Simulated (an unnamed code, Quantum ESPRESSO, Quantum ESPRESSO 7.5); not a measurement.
**Band edges of 1T-GeI2, 1 layer under strain**

Aim: band edges, gap and stiffness of 1T-GeI2, 1 layer under biaxial strain.

Calculated with Quantum ESPRESSO 7.5; plane-wave DFT, PBE, GBRV ultrasoft pseudopotentials (geometry by the unnamed code with PAW datasets; geometry under PBE).

## Step 1: Starting point

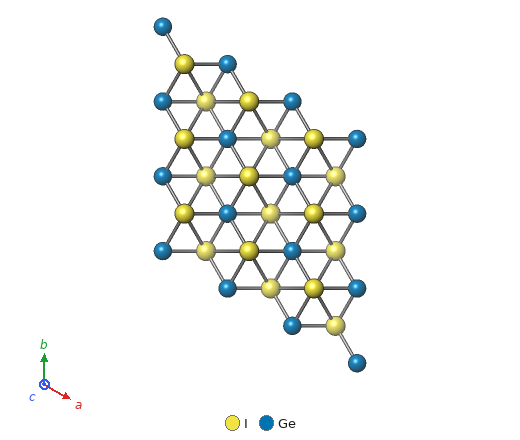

The starting structure, seen from above (iodine yellow, germanium blue). 3×3×1 cells are drawn. Some periodic images of atoms are drawn too.

The cell holds 3 atoms: 2 I and 1 Ge. Cell: a = 4.330 Å, b = 4.330 Å, c = 16.789 Å, α = 90.0°, β = 90.0°, γ = 120.0°. It derives from GeI2. Vacuum lies along c.

This sheet is a model structure: its symmetry is held, and its stability is not tested here.

## Step 2: Relaxation with the unnamed code

A relaxation in the unnamed code fixes the structure of this slab for the runs on it.

Contents of input.yaml:

```yaml
crystal:
  lattice:
    - [4.33, 0.0, 0.0]
    - [-2.165, 3.7498899984, 0.0]
    - [0.0, 0.0, 16.788854382]
  atoms:
    - { symbol: I, position: [0.6666666667, 0.3333333333, 0.446724942] }
    - { symbol: Ge, position: [0.0, 0.0, 0.5] }
    - { symbol: I, position: [0.3333333333, 0.6666666667, 0.553275058] }
kpoints:
  mp_grid: { grid: [6, 6, 1] }
hamiltonian:
  xc: pbe
scf:
  occupations: { method: fermi_dirac, width: 0.05 }
  convergence: { dr2_threshold: 1.0e-08 }
efield:
  axis: 3
  dipole_correction: true
  ramp_position: 0.97
  ramp_width: 0.04
relax:
  f_tol: 0.01
  cell: { fix: [c, alpha, beta] }
output:
  write_potential: true
  write_density: true
  volumetric_format: npy
```

Launch:

```sh
$ dft run input.yaml --threads 4 --pin off --max-ram 8192MiB --backend cpu --events-out ev --progress --plain --runs-dir out
```

Numbers of over 12 decimals in the logs are rounded to 6 here.

Log:

```text
Warning: relax.cell: scf.convergence.dr2_threshold = 1e-8 eV is looser than the 3e-10 eV advised for a relaxation that steers and ends on the stress (1e-10 eV for each atom of the cell: 3). What an SCF threshold leaves in a stress goes as its square root, and in the free energy as the threshold itself, and one threshold admits the most on a small cell: [figures from the program's tests cut] Set scf.convergence.dr2_threshold to 3e-10 eV or tighter. The threshold is an SCF's pass mark: one that does not reach it within its budget of iterations ends unconverged, or closes short of it on a stop that the run arms, and scf.convergence.dr2_threshold's page says what that costs each kind of run
Engine: dft, aarch64-unknown-linux-gnu
Pseudopotentials: kind: paw
Pseudopotential: I, paw, valence charge 17, recommended cutoff 420 eV (normal), I.paw
Pseudopotential: Ge, paw, valence charge 14, recommended cutoff 420 eV (normal), Ge.paw
Functional definition: PBE
  parameter kappa = 0.804
  parameter beta = 0.066725
  exchange = pbe_x(kappa = kappa, mu = beta*pi^2/3)
  correlation = pbe_c(beta = beta)
Crystal: 3 atoms, lattice volume = 272.601 Å³
Basis set: ecut = 420 eV, 5343 PW (Γ), exchange–correlation on 60×60×240 points (8 copies of the dense FFT grid, shifted against one another)
Bands: 29, of which v1, the nominal top of the filled ones, is band 24 counted from 1 (23 counted from 0)
Symmetry: 6 space group operations
k-points: 7 of 36 (time reversal used)
Non-local potential: I, projectors of the file, l = 0: 2, l = 1: 2, l = 2: 2, l = 3: 2
Non-local potential: Ge, projectors of the file, l = 0: 2, l = 1: 2, l = 2: 3, l = 3: 1
PAW form: soft (Blöchl's): semilocal exchange-correlation on the pseudo side does not see the compensation charge
PAW one-centre angular grid: I, 590 points (default); XC on 64 Gauss nodes
PAW one-centre angular grid: Ge, 590 points (default); XC on 64 Gauss nodes
Initial density: superposition of atomic densities (neutral atoms: chi_scale 0, normalization atom), corrected by the library's trained network
Initial wavefunctions: pseudopotential atomic-orbital guess
Functional: x = pbe(κ = 0.804, μ = 0.219515), c = pbe(β = 0.066725)
SCF iter   1: F=—  HF=-19318.012038 eV  |F-HF|=—  |Δ(HF+E_count)|=         —  Δρ=2.19e-3  dr2=1.31e-2  ethr=1.77e-3  p=0.000 e·Å  D=1.99e-5 V/Å  ΔV_dip=-0.00 eV  dr2_dipole=4.74e-7  V_vac-E_F(+/−)=3.98/3.98 eV  ⟨swp⟩=9.7  Hψ=1091  notcnv=0
efield: sawtooth ramp at fractional position 0.9700 (set: `efield.ramp_position`, or a place that a band, a saddle search or an elastic batch's reference lends), width 0.0400; the density the first Hamiltonian is built on has a dipole p = 0.000 e·Å; the dipole correction subtracts the counter field D = 1.99e-5 V/Å, which shifts the + side's vacuum level by -0.00 eV against the − side's; the planar-averaged density in the ramp window peaks in size at 7.6e-6 e/Å³
preconditioner: auto → Resta (q_TF=auto, 2.043 Å⁻¹)  ε∞=1.9  [insulator: Δε(μ)=0.892 eV  Ē_g=10.234 eV  σ=0.050 eV  W_gap=1.00  n_scr=52 (ndim 8)  ℏωp=9.5 eV  f_vac=0.678  D(μ)=0.00/eV (n_scr^D=0)  ε∞_Penn≈1.9  vacuum switching on, ρ_ref=7.6e-3 e/Å³]
SCF iter   2: F=—  HF=-19318.008824 eV  |F-HF|=—  |Δ(HF+E_count)|=   3.21e-3  Δρ=1.17e-3  dr2=2.80e-3  ethr=2.72e-5  p=-0.000 e·Å  D=-2.08e-4 V/Å  ΔV_dip=0.00 eV  dr2_dipole=1.45e-6  V_vac-E_F(+/−)=3.97/3.97 eV  ⟨swp⟩=2.0  Hψ=449  notcnv=0  defer=3
SCF iter   3: F=—  HF=-19318.009756 eV  |F-HF|=—  |Δ(HF+E_count)|=   9.32e-4  Δρ=3.21e-4  dr2=3.72e-4  ethr=5.83e-6  p=0.001 e·Å  D=5.82e-4 V/Å  ΔV_dip=-0.01 eV  dr2_dipole=1.33e-5  V_vac-E_F(+/−)=3.95/3.96 eV  ⟨swp⟩=3.0  Hψ=375  notcnv=0  defer=3
SCF iter   4: F=—  HF=-19318.009835 eV  |F-HF|=—  |Δ(HF+E_count)|=   7.88e-5  Δρ=1.25e-4  dr2=1.01e-4  ethr=7.76e-7  p=-0.001 e·Å  D=-6.96e-4 V/Å  ΔV_dip=0.01 eV  dr2_dipole=1.94e-5  V_vac-E_F(+/−)=3.96/3.95 eV  ⟨swp⟩=3.7  Hψ=488  notcnv=0  defer=3
SCF iter   5: F=—  HF=-19318.009850 eV  |F-HF|=—  |Δ(HF+E_count)|=   1.48e-5  Δρ=7.57e-5  dr2=7.07e-5  ethr=2.11e-7  p=0.001 e·Å  D=6.42e-4 V/Å  ΔV_dip=-0.01 eV  dr2_dipole=1.62e-5  V_vac-E_F(+/−)=3.95/3.96 eV  ⟨swp⟩=3.3  Hψ=404  notcnv=0  defer=3
SCF iter   6: F=—  HF=-19318.009828 eV  |F-HF|=—  |Δ(HF+E_count)|=   2.13e-5  Δρ=3.37e-5  dr2=9.34e-6  ethr=1.47e-7  p=0.000 e·Å  D=2.18e-4 V/Å  ΔV_dip=-0.00 eV  dr2_dipole=1.78e-6  V_vac-E_F(+/−)=3.96/3.96 eV  ⟨swp⟩=2.0  Hψ=223  notcnv=0  defer=3
SCF iter   7: F=—  HF=-19318.009888 eV  |F-HF|=—  |Δ(HF+E_count)|=   5.95e-5  Δρ=8.36e-6  dr2=6.33e-7  ethr=1.95e-8  p=0.000 e·Å  D=5.94e-5 V/Å  ΔV_dip=-0.00 eV  dr2_dipole=1.19e-7  V_vac-E_F(+/−)=3.96/3.96 eV  ⟨swp⟩=2.3  Hψ=255  notcnv=0  defer=3
SCF iter   8: F=—  HF=-19318.009888 eV  |F-HF|=—  |Δ(HF+E_count)|=   1.39e-7  Δρ=1.93e-6  dr2=2.31e-8  ethr=1.32e-9  p=0.000 e·Å  D=1.16e-5 V/Å  ΔV_dip=-0.00 eV  dr2_dipole=2.22e-9  V_vac-E_F(+/−)=3.96/3.96 eV  ⟨swp⟩=2.3  Hψ=276  notcnv=0  defer=3
SCF iter   9: F=-19318.009888 eV  HF=-19318.009888 eV  |F-HF|=2.44e-9  |Δ(HF+E_count)|=   9.85e-9  Δρ=4.06e-7  dr2=4.34e-10  ethr=2.08e-11  p=0.000 e·Å  D=4.10e-6 V/Å  ΔV_dip=-0.00 eV  dr2_dipole=1.81e-11  V_vac-E_F(+/−)=3.96/3.96 eV  ⟨swp⟩=10.0  Hψ=1324  notcnv=0
SCF 1 converged in 9 iterations: F = -19318.009888 eV  dr2 = 4.34e-10
  greatest PAW one-centre occupation: 0.999 electrons in one spin orbital (limit 2), on the I atom at site 2 (counted from 0), in its partial waves of l = 2
relax step   1: F+E_penalty+E_count = -19318.00988807 eV  Δ(F+E_penalty+E_count) = +0.000e0 eV  max|allowed force component| = 5.021e0 eV/Å  Δτ_max = 0.0000 Å  P = +8.616 GPa  Ω = 272.601 Å³  fix = [c, alpha, beta]  reactions: c +5.279 GPa  (9 SCF iters, accepted)
Crystal: 3 atoms, lattice volume = 281.056 Å³
Basis set: ecut = 420 eV, 5547 PW (Γ), exchange–correlation on 60×60×240 points (8 copies of the dense FFT grid, shifted against one another)
Initial density: handed on by an earlier stage of this run
Initial wavefunctions: those handed on with the density
iter 1 solved again at ethr=1.30e-4 eV; its pass at ethr=3.10e-3 eV (dr2=6.25e-2 eV) is discarded
SCF iter   1: F=—  HF=-19320.029113 eV  |F-HF|=—  |Δ(HF+E_count)|=         —  Δρ=3.24e-3  dr2=6.44e-2  ethr=1.30e-4  p=-0.000 e·Å  D=-1.06e-5 V/Å  ΔV_dip=0.00 eV  dr2_dipole=6.14e-11  V_vac-E_F(+/−)=4.53/4.53 eV  ⟨swp⟩=2.0  Hψ=1295  notcnv=0
[...]
relax step   3: F+E_penalty+E_count = -19321.08879713 eV  Δ(F+E_penalty+E_count) = -1.077e0 eV  max|allowed force component| = 1.916e0 eV/Å  Δτ_max = 0.1948 Å  P = +2.500 GPa  Ω = 284.549 Å³  energy of the carried Pulay correction = -6.284e-4 eV  fix = [c, alpha, beta]  reactions: c +2.774 GPa  (9 SCF iters, accepted)
[...]
relax step   4: F+E_penalty+E_count = -19321.63254347 eV  Δ(F+E_penalty+E_count) = -5.437e-1 eV  max|allowed force component| = 8.878e-1 eV/Å  Δτ_max = 0.1948 Å  P = +0.956 GPa  Ω = 284.910 Å³  energy of the carried Pulay correction = -6.470e-4 eV  fix = [c, alpha, beta]  reactions: c +1.479 GPa  (9 SCF iters, accepted)
[...]
relax step   5: F+E_penalty+E_count = -19321.82256633 eV  Δ(F+E_penalty+E_count) = -1.900e-1 eV  max|allowed force component| = 1.735e-1 eV/Å  Δτ_max = 0.2000 Å  P = +0.128 GPa  Ω = 275.067 Å³  energy of the carried Pulay correction = -1.320e-4 eV  fix = [c, alpha, beta]  reactions: c +0.341 GPa  (9 SCF iters, accepted)
[...]
relax step   6: F+E_penalty+E_count = -19321.83352325 eV  Δ(F+E_penalty+E_count) = -1.096e-2 eV  max|allowed force component| = 7.948e-3 eV/Å  Δτ_max = 0.0623 Å  P = -0.035 GPa  Ω = 270.217 Å³  energy of the carried Pulay correction = +1.287e-4 eV  fix = [c, alpha, beta]  reactions: c -0.015 GPa  (9 SCF iters, accepted)
Initial wavefunctions: pseudopotential atomic-orbital guess (no wavefunctions were taken with the density)
iter 1 solved again at ethr=1.16e-6 eV; its pass at ethr=3.10e-3 eV (dr2=5.55e-4 eV) is discarded
SCF iter   1: F=—  HF=-19321.833517 eV  |F-HF|=—  |Δ(HF+E_count)|=         —  Δρ=7.00e-6  dr2=5.22e-8  ethr=1.16e-6  p=0.000 e·Å  D=3.70e-6 V/Å  ΔV_dip=-0.00 eV  dr2_dipole=2.30e-10  V_vac-E_F(+/−)=4.90/4.90 eV  ⟨swp⟩=3.0  Hψ=1508  notcnv=0
efield: sawtooth ramp at fractional position 0.9700 (set: `efield.ramp_position`, or a place that a band, a saddle search or an elastic batch's reference lends), width 0.0400; the density the first Hamiltonian is built on has a dipole p = 0.000 e·Å; the dipole correction subtracts the counter field D = 3.70e-6 V/Å, which shifts the + side's vacuum level by -0.00 eV against the − side's; the planar-averaged density in the ramp window peaks in size at 1.4e-6 e/Å³
eigensolver tolerance schedule: the retry pair's looser diagonalisation over-reported the residual by 10624.13 of it (diagonalisation noise at an unbounded share of the residual, at the tolerance the schedule requests for it); recorded, not acted on — ethr = c·dr2/N_el stays at c = 1.0e-1
preconditioner: auto → Resta (q_TF=auto, 2.046 Å⁻¹)  ε∞=2.1  [insulator: Δε(μ)=2.124 eV  Ē_g=9.018 eV  σ=0.050 eV  W_gap=1.00  n_scr=52 (ndim 8)  ℏωp=9.6 eV  f_vac=0.594  D(μ)=0.00/eV (n_scr^D=0)  ε∞_Penn≈2.1  vacuum switching on, ρ_ref=5.9e-3 e/Å³]
SCF iter   2: F=—  HF=-19321.833424 eV  |F-HF|=—  |Δ(HF+E_count)|=   9.34e-5  Δρ=4.76e-6  dr2=2.89e-8  ethr=1.09e-10  p=-0.000 e·Å  D=-5.34e-7 V/Å  ΔV_dip=0.00 eV  dr2_dipole=4.15e-10  V_vac-E_F(+/−)=4.90/4.90 eV  ⟨swp⟩=3.1  Hψ=470  notcnv=0
SCF iter   3: F=—  HF=-19321.833424 eV  |F-HF|=—  |Δ(HF+E_count)|=   4.67e-8  Δρ=2.56e-6  dr2=5.45e-9  ethr=2.08e-11  p=0.000 e·Å  D=2.15e-6 V/Å  ΔV_dip=-0.00 eV  dr2_dipole=4.50e-12  V_vac-E_F(+/−)=4.90/4.90 eV  ⟨swp⟩=9.6  Hψ=1398  notcnv=0
SCF iter   4: F=—  HF=-19321.833424 eV  |F-HF|=—  |Δ(HF+E_count)|=   1.08e-8  Δρ=9.71e-7  dr2=1.23e-8  ethr=1.13e-11  p=-0.000 e·Å  D=-6.03e-6 V/Å  ΔV_dip=0.00 eV  dr2_dipole=4.19e-9  V_vac-E_F(+/−)=4.90/4.90 eV  ⟨swp⟩=8.1  Hψ=1202  notcnv=0
SCF iter   5: F=-19321.833424 eV  HF=-19321.833424 eV  |F-HF|=1.67e-9  |Δ(HF+E_count)|=   2.05e-9  Δρ=5.21e-7  dr2=8.84e-10  ethr=1.13e-11  p=0.000 e·Å  D=3.53e-6 V/Å  ΔV_dip=-0.00 eV  dr2_dipole=2.04e-10  V_vac-E_F(+/−)=4.90/4.90 eV  ⟨swp⟩=6.0  Hψ=1118  notcnv=0
SCF 7 converged in 5 iterations: F = -19321.833424 eV  dr2 = 8.84e-10
relax step   7: F+E_penalty+E_count = -19321.83342374 eV  Δ(F+E_penalty+E_count) = +9.952e-5 eV  max|allowed force component| = 7.943e-3 eV/Å  Δτ_max = 0.0000 Å  P = -0.036 GPa  Ω = 270.217 Å³  fix = [c, alpha, beta]  reactions: c -0.016 GPa  stress off target by 4.61e-2 GPa on what of the cell is left free  SCF on the basis re-selected at this cell (its energy is not comparable with the rows above)  (5 SCF iters)
basis re-selected at this cell: Δ(F+E_penalty+E_count) = +9.952e-5 eV, ΔP = -0.002 GPa vs the last step (what re-selecting the basis moved, of the pressure what is left beyond the Pulay correction that the steps carried, after the strain that the cell walked since its last selection, with what the two solves' SCF thresholds leave and, on support functions, any second-order correction that the steps lacked; it is no m [...]
WARN: The output density's exchange-correlation potential varies sharply where the density is thin. Do not read a vacuum level from v_tot or v_xc, or from such a field of the output density. On a cell that repeats whose density bears no net charge and no dipole along the vacuum's axis use v_es (v_loc + v_h of the components); under efield.dipole_correction with no amplitude use v_es + v_field, which holds any externa [...]
SCF converged after 5 iterations
Free energy (F): -19321.833424 eV
Harris-Foulkes:  -19321.833424 eV  (|F-HF|=1.67e-9)
Internal energy: -19321.833424 eV  (E = F + TS)
E sigma→0 (E₀):  -19321.833424 eV
Fermi energy:    -0.357168 eV
Dipole field:    D = -0.000013 V/Å  (p = -0.000019 e·Å, saw-weighted, corrected)
Work function:   Φ+ = 4.8985 eV   Φ− = 4.8982 eV
Levels:          The Fermi level and band energies are counted from a zero that moves with the ramp; work functions are not
--- Per-component energies (eV) ---
  E_band       = -1272.913828
  E_kinetic    = 484.211721
  E_local      = -23141.574709  (includes V_loc(G=0)·N_el)
  E_nonlocal   = 229.859318
  E_hartree    = 11302.569876
  E_xc         = -330.040830
  E_vxc        = -319.153408  (∫ρ·V_xc dr)
  E_paw        = -11644.390705  (= ΣΔE_a)
  E_vpaw       = -1131.398112  (= ΣTr[D̂ρ^β])
  E_aug_tail   = 0.000287  (compensation charges beyond the density's cutoff)
  E_efield     = 0.000000  (sawtooth field / dipole correction)
  E_vefield    = 0.000105  (∫n·V_field dr)
  E_ewald      = 3777.531618
  E_smearing   = -0.000000  (= −TS)
  E_closure    = 0.000000  (closes the sum)
  Σ components = -19321.833424   (vs F -19321.833424, Δ=0.00e0)
--- Forces (eV/Å), atoms counted from 1 ---
  atom   1  I      0.00000000    -0.00000000     0.00794258
  atom   2  Ge    -0.00000000    -0.00000000    -0.00004846
  atom   3  I      0.00000000     0.00000000    -0.00789459
  max |Σ_I F_I| component: 4.65e-7 eV/Å
--- Stress (GPa, compression-positive) ---
       -0.046088       0.000000       0.000000
        0.000000      -0.046088      -0.000000
        0.000000      -0.000000      -0.016297
  P = ⅓ Tr σ = -0.0362 GPa (-0.362 kbar)
--- Band table (eV; the first three rows and the last of 7) ---
  k-point 0: bands = [... 20 lower, -2.4662, -2.2299, -2.2299, -2.0020, 0.6486, 1.2992, 1.2992, 3.8694, ... 1 higher]
  k-point 1: bands = [... 20 lower, -2.9113, -2.7118, -2.1552, -1.4749, 1.0897, 1.6007, 1.7401, 4.2528, ... 1 higher]
  k-point 2: bands = [... 20 lower, -3.4192, -2.6111, -2.2910, -1.9715, 1.4512, 2.0273, 2.3745, 4.1876, ... 1 higher]
  k-point 6: bands = [... 20 lower, -4.2634, -2.6838, -2.6838, -1.6727, 2.2048, 2.2048, 2.6096, 5.6930, ... 1 higher]
--- Relaxed structure (6 steps of the walk, 6 accepted, 1 SCFs on fresh bases) ---
  F+E_penalty+E_count = -19321.83342374 eV   max|allowed force component| = 7.943e-3 eV/Å   (the final SCF, on the basis selected at the relaxed cell)
  cell:  # Å, volume = 270.2173 Å³
    - [4.311027, -7.021440000715303e-19, 0]
    - [-2.155513, 3.733459, 0]
    - [0, 0, 16.788854382]
  atoms:
    - { symbol: I, position: [0.666667, 0.333333, 0.396285] }
    - { symbol: Ge, position: [0, 0, 0.500000] }
    - { symbol: I, position: [0.333333, 0.666667, 0.603715] }
```

Wall time 8.5 s (4 threads of Arm Neoverse V2, shared host); peak memory 0.56 GiB.

Relaxation path:

```csv
step,energy less that of the first step (eV),largest force component (eV/Å),pressure (GPa),volume (Å³)
1,0.0000,5.0207,8.62,272.60
2,-2.0017,3.2370,4.80,281.06
3,-3.0789,1.9164,2.50,284.55
4,-3.6227,0.8878,0.96,284.91
5,-3.8127,0.1735,0.13,275.07
6,-3.8236,0.0079,-0.03,270.22
7*,-3.8235,0.0079,-0.04,270.22
```

Relaxation steps marked * repeat the geometry before them on a plane-wave basis chosen anew for their cell, so energy and pressure can jump there.

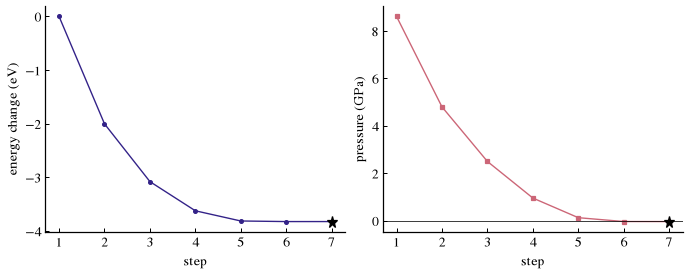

Energy and pressure along the relaxation. Stars mark steps on a basis chosen anew.

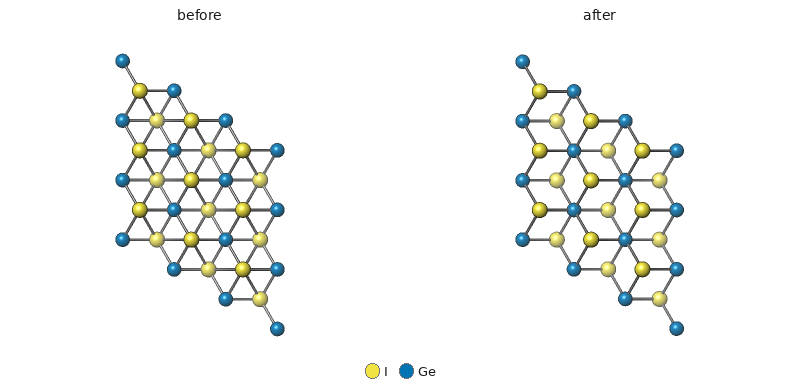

Before and after, at one scale.

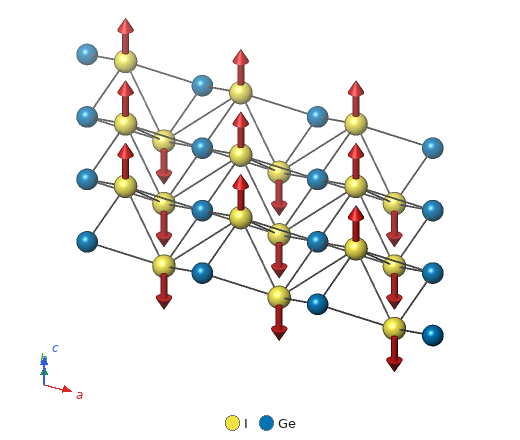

Displacements in the relaxation, exaggerated, measured against the changing cell; the longest in the cell stands for 0.85 Å. 3×3×1 cells are drawn. Some periodic images of atoms are drawn too.

```csv
cell as run,before,after,change
a (Å),4.330,4.311,-0.4 %
b (Å),4.330,4.311,-0.4 %
```

The atoms that moved most (Å, along periodic axes as changes of fractional coordinates times the final cell, across vacuum about the mean position):

```csv
atom,dx,dy,dz,length
I1,0.000,0.000,-0.847,0.847
I3,0.000,0.000,0.847,0.847
```

The relaxed structure:

```xyz
3
Lattice="4.3110 0.0000 0.0000 -2.1555 3.7335 0.0000 0.0000 0.0000 16.7889" Properties=species:S:1:pos:R:3
I     2.1555    1.2445    6.6532
Ge    0.0000    0.0000    8.3944
I     0.0000    2.4890   10.1357
```

Read from the output:

| Item | Value |
| --- | --- |
| free energy | -19321.8334 eV |
| Fermi energy | -0.3572 eV |
| gap by band count | 2.124 eV |
| symmetry operations | 6 |
| dipole along the normal | -1.94e-5 e·Å |
| vacuum level at the upper face over a Fermi level inside the gap | 4.898 eV |
| vacuum level at the lower face over a Fermi level inside the gap | 4.898 eV |

(Continued in part 2 of 2.)

[Logs are printed without paths, hosts, clocks, repeated set-up lines and the standing remarks that a program may print on its own settings, such as how far it seeks lower states.]

[Hosts, paths, dates, database ids (printed as entryN), source tags and the programs' standing remarks are cut or masked in the printed files.]

[Maps of the electrostatic potential energy from the unnamed code leave out the sawtooth potential of an applied field or a dipole correction, so their vacuum need not be flat; planar profiles and work functions include it.]
